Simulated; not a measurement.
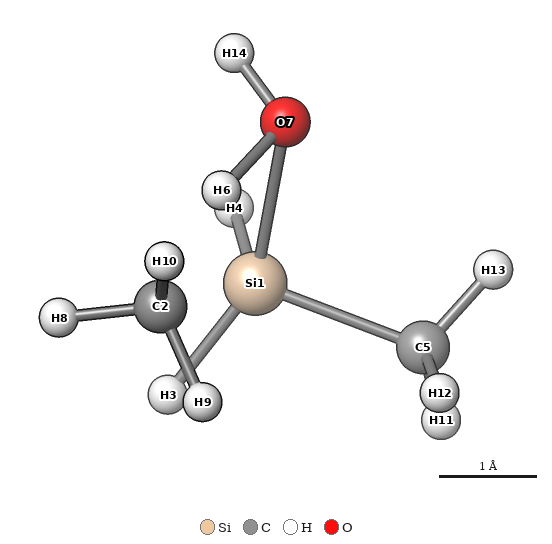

*The starting structure (ball-and-stick view, seen at a tilt; atoms are numbered from 1 in the order of the input).*

Bond lengths as drawn: C–H 1.09 to 1.11 Å, C–Si 1.87 Å, H–O 0.97 to 1.19 Å, H–Si 1.51 Å and O–Si 1.94 Å.

## Molecular dynamics of C₂H₁₀OSi (part 1 of 5)

- system: C₂H₁₀OSi
- method: RKS r2SCAN-D4/6-31G*

It belongs to a series of runs on one base structure; here: dynamics from the highest image of the converged band. Figures and captions count atoms from 1; the log counts them from 0 in places.

### The input
```yaml
crystal:
  periodic: [false, false, false]
  atoms:
    - { symbol: Si, position_ang: [-0.769617, 0.195262, 0.10053] }
    - { symbol: C, position_ang: [0.667876, -1.513992, 0.309063] }
    - { symbol: H, position_ang: [-1.625324, -0.913034, -0.452589] }
    - { symbol: H, position_ang: [-1.824778, 0.873219, 0.936782] }
    - { symbol: C, position_ang: [-0.197386, 1.252692, -1.336215] }
    - { symbol: H, position_ang: [0.792954, -0.317566, 1.065338] }
    - { symbol: O, position_ang: [0.549974, 0.804767, 1.383204] }
    - { symbol: H, position_ang: [0.046504, -2.309187, 0.732714] }
    - { symbol: H, position_ang: [0.717168, -1.650133, -0.776905] }
    - { symbol: H, position_ang: [1.70087, -1.682757, 0.666522] }
    - { symbol: H, position_ang: [-1.008556, 1.387949, -2.061669] }
    - { symbol: H, position_ang: [0.644775, 0.789114, -1.864402] }
    - { symbol: H, position_ang: [0.130108, 2.236101, -0.983103] }
    - { symbol: H, position_ang: [0.17523, 0.847667, 2.280727] }
basis:
  gaussian: { orbitals: "6-31G*" }
hamiltonian:
  xc: r2scan
  dispersion: d4
md:
  timestep: 0.5
  n_steps: 200
  ensemble: nve
  temperature: 300.0
  initial_velocities: maxwell_boltzmann
  seed: 7286
```

Run on 2 threads of Intel Xeon @ 2.50GHz (Skylake/Cascade Lake), 16 GiB of memory available, shared host.

Command:
```bash
dft run input.yaml --threads 2 --pin off --max-ram 3072MiB --backend cpu --events-out ev --progress --plain --runs-dir out
```

### Log
```
Engine: dft, x86_64-unknown-linux-gnu
Functional definition: r2SCAN
  parameter k0 = 0.174
  parameter k1 = 0.065
  parameter a1 = 4.9479
  exchange = r2scan_x(k0 = k0, k1 = k1, a1 = a1)
  correlation = r2scan_c
1131 factors; their error is unknown
mean field evaluation 1: about -12145.9042 eV, gradient 7.0e1 eV
mean field evaluation 2: about -12135.5025 eV, gradient 9.6e1 eV
mean field evaluation 4: about -12156.0882 eV, gradient 5.3e0 eV
mean field evaluation 8: about -12156.1544 eV, gradient 1.2e-1 eV
mean field evaluation 16: about -12156.0775 eV, gradient 1.0e-4 eV
mean field -12156.07745563 eV, -446.7276068092 hartree, gradient 1.7e-5 eV, S^2 0.000000; 0 other end points of the search recorded, 0 dependent functions left out
the calculation of the forces begins
reference -12156.07746409 eV, -446.7276071200 hartree; 22, 22 occupied and 62, 62 virtual orbitals, 1131 factors
md step     0: t =     0.00 fs  T =   300.0 K  F+E_penalty+E_count = -12156.14172370 eV  E_kin = 0.465336 eV  conserved = -12155.67638771 eV  (28 SCF iters)
these checks for a lower state are left out or cut short: starts, cluster_reference, orbital_swaps, neighbouring_geometries, increment
1131 factors; their error is unknown
mean field -12156.05853370 eV, -446.7269114410 hartree, gradient 1.1e-5 eV, S^2 0.000000; 0 other end points of the search recorded, 0 dependent functions left out
the calculation of the forces begins
reference -12156.05854214 eV, -446.7269117514 hartree; 22, 22 occupied and 62, 62 virtual orbitals, 1131 factors
md step     1: t =     0.50 fs  T =   288.1 K  F+E_penalty+E_count = -12156.12277926 eV  E_kin = 0.446822 eV  conserved = -12155.67595773 eV  (29 SCF iters)
[... from here on the SCF iterations and repeated set-up lines of each step are left out, up to the last step ...]
md step     2: t =     1.00 fs  T =   256.7 K  F+E_penalty+E_count = -12156.07314316 eV  E_kin = 0.398170 eV  conserved = -12155.67497280 eV  (29 SCF iters)
md step     3: t =     1.50 fs  T =   215.6 K  F+E_penalty+E_count = -12156.00812090 eV  E_kin = 0.334380 eV  conserved = -12155.67374043 eV  (29 SCF iters)
md step     4: t =     2.00 fs  T =   176.8 K  F+E_penalty+E_count = -12155.94693279 eV  E_kin = 0.274263 eV  conserved = -12155.67266937 eV  (30 SCF iters)
md step     5: t =     2.50 fs  T =   151.0 K  F+E_penalty+E_count = -12155.90628068 eV  E_kin = 0.234147 eV  conserved = -12155.67213400 eV  (30 SCF iters)
md step     6: t =     3.00 fs  T =   143.3 K  F+E_penalty+E_count = -12155.89456461 eV  E_kin = 0.222273 eV  conserved = -12155.67229122 eV  (30 SCF iters)
md step     7: t =     3.50 fs  T =   152.4 K  F+E_penalty+E_count = -12155.90944925 eV  E_kin = 0.236450 eV  conserved = -12155.67299944 eV  (30 SCF iters)
md step     8: t =     4.00 fs  T =   171.5 K  F+E_penalty+E_count = -12155.93993699 eV  E_kin = 0.266011 eV  conserved = -12155.67392608 eV  (30 SCF iters)
md step     9: t =     4.50 fs  T =   191.3 K  F+E_penalty+E_count = -12155.97140668 eV  E_kin = 0.296661 eV  conserved = -12155.67474615 eV  (30 SCF iters)
md step    10: t =     5.00 fs  T =   203.4 K  F+E_penalty+E_count = -12155.99072378 eV  E_kin = 0.315459 eV  conserved = -12155.67526507 eV  (29 SCF iters)
md step    11: t =     5.50 fs  T =   202.5 K  F+E_penalty+E_count = -12155.98952616 eV  E_kin = 0.314120 eV  conserved = -12155.67540583 eV  (30 SCF iters)
md step    12: t =     6.00 fs  T =   187.3 K  F+E_penalty+E_count = -12155.96569686 eV  E_kin = 0.290559 eV  conserved = -12155.67513750 eV  (30 SCF iters)
md step    13: t =     6.50 fs  T =   160.8 K  F+E_penalty+E_count = -12155.92394199 eV  E_kin = 0.249496 eV  conserved = -12155.67444573 eV  (30 SCF iters)
md step    14: t =     7.00 fs  T =   130.5 K  F+E_penalty+E_count = -12155.87579981 eV  E_kin = 0.202388 eV  conserved = -12155.67341209 eV  (30 SCF iters)
md step    15: t =     7.50 fs  T =   106.8 K  F+E_penalty+E_count = -12155.83795633 eV  E_kin = 0.165621 eV  conserved = -12155.67233561 eV  (31 SCF iters)
md step    16: t =     8.00 fs  T =   100.3 K  F+E_penalty+E_count = -12155.82734017 eV  E_kin = 0.155637 eV  conserved = -12155.67170285 eV  (31 SCF iters)
md step    17: t =     8.50 fs  T =   117.2 K  F+E_penalty+E_count = -12155.85369953 eV  E_kin = 0.181791 eV  conserved = -12155.67190869 eV  (31 SCF iters)
md step    18: t =     9.00 fs  T =   155.3 K  F+E_penalty+E_count = -12155.91381897 eV  E_kin = 0.240891 eV  conserved = -12155.67292775 eV  (29 SCF iters)
md step    19: t =     9.50 fs  T =   204.8 K  F+E_penalty+E_count = -12155.99197309 eV  E_kin = 0.317666 eV  conserved = -12155.67430714 eV  (31 SCF iters)
md step    20: t =    10.00 fs  T =   252.2 K  F+E_penalty+E_count = -12156.06670799 eV  E_kin = 0.391221 eV  conserved = -12155.67548730 eV  (30 SCF iters)
md step    21: t =    10.50 fs  T =   285.8 K  F+E_penalty+E_count = -12156.11942419 eV  E_kin = 0.443328 eV  conserved = -12155.67609659 eV  (30 SCF iters)
md step    22: t =    11.00 fs  T =   299.4 K  F+E_penalty+E_count = -12156.14035173 eV  E_kin = 0.464335 eV  conserved = -12155.67601632 eV  (29 SCF iters)
md step    23: t =    11.50 fs  T =   293.6 K  F+E_penalty+E_count = -12156.13066008 eV  E_kin = 0.455347 eV  conserved = -12155.67531293 eV  (30 SCF iters)
md step    24: t =    12.00 fs  T =   275.4 K  F+E_penalty+E_count = -12156.10144620 eV  E_kin = 0.427245 eV  conserved = -12155.67420136 eV  (29 SCF iters)
md step    25: t =    12.50 fs  T =   256.1 K  F+E_penalty+E_count = -12156.07021713 eV  E_kin = 0.397184 eV  conserved = -12155.67303331 eV  (30 SCF iters)
md step    26: t =    13.00 fs  T =   246.9 K  F+E_penalty+E_count = -12156.05525747 eV  E_kin = 0.383036 eV  conserved = -12155.67222138 eV  (29 SCF iters)
md step    27: t =    13.50 fs  T =   256.0 K  F+E_penalty+E_count = -12156.06920987 eV  E_kin = 0.397142 eV  conserved = -12155.67206749 eV  (30 SCF iters)
md step    28: t =    14.00 fs  T =   284.9 K  F+E_penalty+E_count = -12156.11446510 eV  E_kin = 0.441861 eV  conserved = -12155.67260399 eV  (30 SCF iters)
md step    29: t =    14.50 fs  T =   328.2 K  F+E_penalty+E_count = -12156.18266321 eV  E_kin = 0.509075 eV  conserved = -12155.67358844 eV  (29 SCF iters)
md step    30: t =    15.00 fs  T =   376.3 K  F+E_penalty+E_count = -12156.25837759 eV  E_kin = 0.583722 eV  conserved = -12155.67465559 eV  (30 SCF iters)
md step    31: t =    15.50 fs  T =   418.6 K  F+E_penalty+E_count = -12156.32478375 eV  E_kin = 0.649296 eV  conserved = -12155.67548787 eV  (30 SCF iters)
md step    32: t =    16.00 fs  T =   446.7 K  F+E_penalty+E_count = -12156.36874483 eV  E_kin = 0.692853 eV  conserved = -12155.67589218 eV  (29 SCF iters)
md step    33: t =    16.50 fs  T =   456.6 K  F+E_penalty+E_count = -12156.38406443 eV  E_kin = 0.708288 eV  conserved = -12155.67577655 eV  (29 SCF iters)
md step    34: t =    17.00 fs  T =   449.9 K  F+E_penalty+E_count = -12156.37304513 eV  E_kin = 0.697921 eV  conserved = -12155.67512410 eV  (29 SCF iters)
md step    35: t =    17.50 fs  T =   433.6 K  F+E_penalty+E_count = -12156.34663186 eV  E_kin = 0.672599 eV  conserved = -12155.67403251 eV  (29 SCF iters)
md step    36: t =    18.00 fs  T =   418.9 K  F+E_penalty+E_count = -12156.32255221 eV  E_kin = 0.649751 eV  conserved = -12155.67280095 eV  (29 SCF iters)
md step    37: t =    18.50 fs  T =   418.0 K  F+E_penalty+E_count = -12156.32034000 eV  E_kin = 0.648411 eV  conserved = -12155.67192914 eV  (30 SCF iters)
md step    38: t =    19.00 fs  T =   439.5 K  F+E_penalty+E_count = -12156.35361976 eV  E_kin = 0.681748 eV  conserved = -12155.67187197 eV  (28 SCF iters)
md step    39: t =    19.50 fs  T =   483.9 K  F+E_penalty+E_count = -12156.42331432 eV  E_kin = 0.750606 eV  conserved = -12155.67270792 eV  (30 SCF iters)
md step    40: t =    20.00 fs  T =   543.1 K  F+E_penalty+E_count = -12156.51650621 eV  E_kin = 0.842444 eV  conserved = -12155.67406264 eV  (29 SCF iters)
md step    41: t =    20.50 fs  T =   603.8 K  F+E_penalty+E_count = -12156.61200840 eV  E_kin = 0.936638 eV  conserved = -12155.67537075 eV  (29 SCF iters)
md step    42: t =    21.00 fs  T =   653.0 K  F+E_penalty+E_count = -12156.68902738 eV  E_kin = 1.012852 eV  conserved = -12155.67617496 eV  (29 SCF iters)
md step    43: t =    21.50 fs  T =   682.1 K  F+E_penalty+E_count = -12156.73428067 eV  E_kin = 1.057985 eV  conserved = -12155.67629594 eV  (29 SCF iters, 3 dispersion substeps)
md step    44: t =    22.00 fs  T =   689.6 K  F+E_penalty+E_count = -12156.74532782 eV  E_kin = 1.069609 eV  conserved = -12155.67571886 eV  (30 SCF iters, 3 dispersion substeps)
md step    45: t =    22.50 fs  T =   680.8 K  F+E_penalty+E_count = -12156.73069322 eV  E_kin = 1.056046 eV  conserved = -12155.67464764 eV  (29 SCF iters, 3 dispersion substeps)
md step    46: t =    23.00 fs  T =   666.2 K  F+E_penalty+E_count = -12156.70676659 eV  E_kin = 1.033321 eV  conserved = -12155.67344587 eV  (30 SCF iters, 3 dispersion substeps)
md step    47: t =    23.50 fs  T =   657.4 K  F+E_penalty+E_count = -12156.69216192 eV  E_kin = 1.019636 eV  conserved = -12155.67252632 eV  (29 SCF iters, 3 dispersion substeps)
md step    48: t =    24.00 fs  T =   663.4 K  F+E_penalty+E_count = -12156.70121680 eV  E_kin = 1.029010 eV  conserved = -12155.67220664 eV  (29 SCF iters, 3 dispersion substeps)
md step    49: t =    24.50 fs  T =   687.6 K  F+E_penalty+E_count = -12156.73915568 eV  E_kin = 1.066619 eV  conserved = -12155.67253625 eV  (29 SCF iters, 3 dispersion substeps)
md step    50: t =    25.00 fs  T =   727.2 K  F+E_penalty+E_count = -12156.80120151 eV  E_kin = 1.127897 eV  conserved = -12155.67330431 eV  (29 SCF iters, 3 dispersion substeps)
md step    51: t =    25.50 fs  T =   774.6 K  F+E_penalty+E_count = -12156.87569508 eV  E_kin = 1.201517 eV  conserved = -12155.67417831 eV  (29 SCF iters, 3 dispersion substeps)
md step    52: t =    26.00 fs  T =   821.5 K  F+E_penalty+E_count = -12156.94911920 eV  E_kin = 1.274234 eV  conserved = -12155.67488533 eV  (30 SCF iters, 3 dispersion substeps)
md step    53: t =    26.50 fs  T =   860.7 K  F+E_penalty+E_count = -12157.01038528 eV  E_kin = 1.335091 eV  conserved = -12155.67529413 eV  (29 SCF iters, 3 dispersion substeps)
md step    54: t =    27.00 fs  T =   888.2 K  F+E_penalty+E_count = -12157.05310226 eV  E_kin = 1.377729 eV  conserved = -12155.67537344 eV  (29 SCF iters, 3 dispersion substeps)
md step    55: t =    27.50 fs  T =   903.3 K  F+E_penalty+E_count = -12157.07626296 eV  E_kin = 1.401140 eV  conserved = -12155.67512292 eV  (29 SCF iters, 3 dispersion substeps)
md step    56: t =    28.00 fs  T =   908.8 K  F+E_penalty+E_count = -12157.08427478 eV  E_kin = 1.409719 eV  conserved = -12155.67455579 eV  (29 SCF iters, 3 dispersion substeps)
md step    57: t =    28.50 fs  T =   910.8 K  F+E_penalty+E_count = -12157.08653746 eV  E_kin = 1.412771 eV  conserved = -12155.67376646 eV  (28 SCF iters, 3 dispersion substeps)
md step    58: t =    29.00 fs  T =   917.2 K  F+E_penalty+E_count = -12157.09565046 eV  E_kin = 1.422636 eV  conserved = -12155.67301461 eV  (29 SCF iters, 3 dispersion substeps)
md step    59: t =    29.50 fs  T =   935.2 K  F+E_penalty+E_count = -12157.12324569 eV  E_kin = 1.450574 eV  conserved = -12155.67267125 eV  (28 SCF iters, 3 dispersion substeps)
md step    60: t =    30.00 fs  T =   968.0 K  F+E_penalty+E_count = -12157.17442158 eV  E_kin = 1.501440 eV  conserved = -12155.67298151 eV  (28 SCF iters, 3 dispersion substeps)
md step    61: t =    30.50 fs  T =  1012.4 K  F+E_penalty+E_count = -12157.24422969 eV  E_kin = 1.570388 eV  conserved = -12155.67384201 eV  (28 SCF iters, 3 dispersion substeps)
md step    62: t =    31.00 fs  T =  1060.1 K  F+E_penalty+E_count = -12157.31927345 eV  E_kin = 1.644411 eV  conserved = -12155.67486268 eV  (28 SCF iters, 3 dispersion substeps)
md step    63: t =    31.50 fs  T =  1101.0 K  F+E_penalty+E_count = -12157.38351071 eV  E_kin = 1.707852 eV  conserved = -12155.67565837 eV  (28 SCF iters, 3 dispersion substeps)
md step    64: t =    32.00 fs  T =  1127.0 K  F+E_penalty+E_count = -12157.42417414 eV  E_kin = 1.748131 eV  conserved = -12155.67604362 eV  (28 SCF iters, 3 dispersion substeps)
md step    65: t =    32.50 fs  T =  1134.0 K  F+E_penalty+E_count = -12157.43490703 eV  E_kin = 1.758912 eV  conserved = -12155.67599462 eV  (27 SCF iters, 3 dispersion substeps)
md step    66: t =    33.00 fs  T =  1122.4 K  F+E_penalty+E_count = -12157.41643871 eV  E_kin = 1.740909 eV  conserved = -12155.67552948 eV  (28 SCF iters, 3 dispersion substeps)
md step    67: t =    33.50 fs  T =  1097.0 K  F+E_penalty+E_count = -12157.37631645 eV  E_kin = 1.701609 eV  conserved = -12155.67470775 eV  (28 SCF iters, 3 dispersion substeps)
md step    68: t =    34.00 fs  T =  1066.3 K  F+E_penalty+E_count = -12157.32772541 eV  E_kin = 1.654002 eV  conserved = -12155.67372377 eV  (28 SCF iters, 3 dispersion substeps)
md step    69: t =    34.50 fs  T =  1040.1 K  F+E_penalty+E_count = -12157.28627642 eV  E_kin = 1.613368 eV  conserved = -12155.67290851 eV  (28 SCF iters, 3 dispersion substeps)
md step    70: t =    35.00 fs  T =  1026.5 K  F+E_penalty+E_count = -12157.26486901 eV  E_kin = 1.592291 eV  conserved = -12155.67257821 eV  (28 SCF iters, 3 dispersion substeps)
md step    71: t =    35.50 fs  T =  1029.0 K  F+E_penalty+E_count = -12157.26888011 eV  E_kin = 1.596036 eV  conserved = -12155.67284414 eV  (28 SCF iters, 3 dispersion substeps)
md step    72: t =    36.00 fs  T =  1045.0 K  F+E_penalty+E_count = -12157.29440900 eV  E_kin = 1.620844 eV  conserved = -12155.67356484 eV  (28 SCF iters, 3 dispersion substeps)
md step    73: t =    36.50 fs  T =  1067.5 K  F+E_penalty+E_count = -12157.33034455 eV  E_kin = 1.655886 eV  conserved = -12155.67445879 eV  (28 SCF iters, 3 dispersion substeps)
md step    74: t =    37.00 fs  T =  1087.9 K  F+E_penalty+E_count = -12157.36266262 eV  E_kin = 1.687403 eV  conserved = -12155.67525941 eV  (28 SCF iters, 3 dispersion substeps)
md step    75: t =    37.50 fs  T =  1097.8 K  F+E_penalty+E_count = -12157.37867857 eV  E_kin = 1.702892 eV  conserved = -12155.67578660 eV  (27 SCF iters, 3 dispersion substeps)
md step    76: t =    38.00 fs  T =  1092.2 K  F+E_penalty+E_count = -12157.37011321 eV  E_kin = 1.694195 eV  conserved = -12155.67591810 eV  (28 SCF iters, 3 dispersion substeps)
md step    77: t =    38.50 fs  T =  1070.0 K  F+E_penalty+E_count = -12157.33518663 eV  E_kin = 1.659628 eV  conserved = -12155.67555875 eV  (28 SCF iters, 3 dispersion substeps)
md step    78: t =    39.00 fs  T =  1035.0 K  F+E_penalty+E_count = -12157.28006255 eV  E_kin = 1.605379 eV  conserved = -12155.67468376 eV  (28 SCF iters, 3 dispersion substeps)
md step    79: t =    39.50 fs  T =   996.3 K  F+E_penalty+E_count = -12157.21891358 eV  E_kin = 1.545441 eV  conserved = -12155.67347300 eV  (27 SCF iters, 3 dispersion substeps)
md step    80: t =    40.00 fs  T =   966.0 K  F+E_penalty+E_count = -12157.17077459 eV  E_kin = 1.498389 eV  conserved = -12155.67238591 eV  (28 SCF iters, 3 dispersion substeps)
md step    81: t =    40.50 fs  T =   954.4 K  F+E_penalty+E_count = -12157.15238051 eV  E_kin = 1.480398 eV  conserved = -12155.67198288 eV  (28 SCF iters, 3 dispersion substeps)
md step    82: t =    41.00 fs  T =   965.3 K  F+E_penalty+E_count = -12157.16982095 eV  E_kin = 1.497289 eV  conserved = -12155.67253147 eV  (28 SCF iters, 3 dispersion substeps)
md step    83: t =    41.50 fs  T =   993.4 K  F+E_penalty+E_count = -12157.21467124 eV  E_kin = 1.540903 eV  conserved = -12155.67376799 eV  (28 SCF iters, 3 dispersion substeps)
md step    84: t =    42.00 fs  T =  1026.9 K  F+E_penalty+E_count = -12157.26792842 eV  E_kin = 1.592843 eV  conserved = -12155.67508582 eV  (28 SCF iters, 3 dispersion substeps)
md step    85: t =    42.50 fs  T =  1052.9 K  F+E_penalty+E_count = -12157.30911159 eV  E_kin = 1.633176 eV  conserved = -12155.67593519 eV  (28 SCF iters, 3 dispersion substeps)
md step    86: t =    43.00 fs  T =  1062.9 K  F+E_penalty+E_count = -12157.32477246 eV  E_kin = 1.648713 eV  conserved = -12155.67605906 eV  (28 SCF iters, 3 dispersion substeps)
md step    87: t =    43.50 fs  T =  1055.5 K  F+E_penalty+E_count = -12157.31272133 eV  E_kin = 1.637231 eV  conserved = -12155.67549063 eV  (28 SCF iters, 3 dispersion substeps)
md step    88: t =    44.00 fs  T =  1036.2 K  F+E_penalty+E_count = -12157.28171122 eV  E_kin = 1.607252 eV  conserved = -12155.67445919 eV  (28 SCF iters, 3 dispersion substeps)
md step    89: t =    44.50 fs  T =  1015.1 K  F+E_penalty+E_count = -12157.24787642 eV  E_kin = 1.574565 eV  conserved = -12155.67331128 eV  (28 SCF iters, 3 dispersion substeps)
md step    90: t =    45.00 fs  T =  1003.6 K  F+E_penalty+E_count = -12157.22920888 eV  E_kin = 1.556773 eV  conserved = -12155.67243560 eV  (28 SCF iters, 3 dispersion substeps)
md step    91: t =    45.50 fs  T =  1010.4 K  F+E_penalty+E_count = -12157.23942504 eV  E_kin = 1.567285 eV  conserved = -12155.67214021 eV  (28 SCF iters, 3 dispersion substeps)
md step    92: t =    46.00 fs  T =  1038.4 K  F+E_penalty+E_count = -12157.28316232 eV  E_kin = 1.610640 eV  conserved = -12155.67252227 eV  (28 SCF iters, 3 dispersion substeps)
md step    93: t =    46.50 fs  T =  1083.8 K  F+E_penalty+E_count = -12157.35445735 eV  E_kin = 1.681035 eV  conserved = -12155.67342218 eV  (28 SCF iters, 3 dispersion substeps)
md step    94: t =    47.00 fs  T =  1137.7 K  F+E_penalty+E_count = -12157.43916000 eV  E_kin = 1.764649 eV  conserved = -12155.67451114 eV  (28 SCF iters, 3 dispersion substeps)
md step    95: t =    47.50 fs  T =  1189.2 K  F+E_penalty+E_count = -12157.52001194 eV  E_kin = 1.844568 eV  conserved = -12155.67544412 eV  (28 SCF iters, 3 dispersion substeps)
md step    96: t =    48.00 fs  T =  1228.8 K  F+E_penalty+E_count = -12157.58207412 eV  E_kin = 1.906090 eV  conserved = -12155.67598406 eV  (28 SCF iters, 3 dispersion substeps)
md step    97: t =    48.50 fs  T =  1251.1 K  F+E_penalty+E_count = -12157.61659049 eV  E_kin = 1.940554 eV  conserved = -12155.67603627 eV  (28 SCF iters, 3 dispersion substeps)
md step    98: t =    49.00 fs  T =  1255.2 K  F+E_penalty+E_count = -12157.62263632 eV  E_kin = 1.947015 eV  conserved = -12155.67562117 eV  (28 SCF iters, 3 dispersion substeps)
md step    99: t =    49.50 fs  T =  1245.6 K  F+E_penalty+E_count = -12157.60684660 eV  E_kin = 1.932004 eV  conserved = -12155.67484294 eV  (27 SCF iters, 3 dispersion substeps)
md step   100: t =    50.00 fs  T =  1229.9 K  F+E_penalty+E_count = -12157.58163555 eV  E_kin = 1.907740 eV  conserved = -12155.67389567 eV  (28 SCF iters, 3 dispersion substeps)
md step   101: t =    50.50 fs  T =  1217.7 K  F+E_penalty+E_count = -12157.56193404 eV  E_kin = 1.888859 eV  conserved = -12155.67307506 eV  (28 SCF iters, 3 dispersion substeps)
md step   102: t =    51.00 fs  T =  1217.0 K  F+E_penalty+E_count = -12157.56043350 eV  E_kin = 1.887713 eV  conserved = -12155.67272026 eV  (28 SCF iters, 3 dispersion substeps)
md step   103: t =    51.50 fs  T =  1231.0 K  F+E_penalty+E_count = -12157.58242644 eV  E_kin = 1.909401 eV  conserved = -12155.67302591 eV  (28 SCF iters, 3 dispersion substeps)
md step   104: t =    52.00 fs  T =  1256.6 K  F+E_penalty+E_count = -12157.62299635 eV  E_kin = 1.949127 eV  conserved = -12155.67386951 eV  (28 SCF iters, 3 dispersion substeps)
md step   105: t =    52.50 fs  T =  1285.6 K  F+E_penalty+E_count = -12157.66894096 eV  E_kin = 1.994077 eV  conserved = -12155.67486376 eV  (28 SCF iters, 3 dispersion substeps)
```

Cost: the r2SCAN-D4/6-31G* dynamics run behind this (14 atoms in its input) took 8.7 min (wall time) on 2 threads of Intel Xeon Platinum 8259CL (Skylake/Cascade Lake). The machine was shared, and the program was a development build.
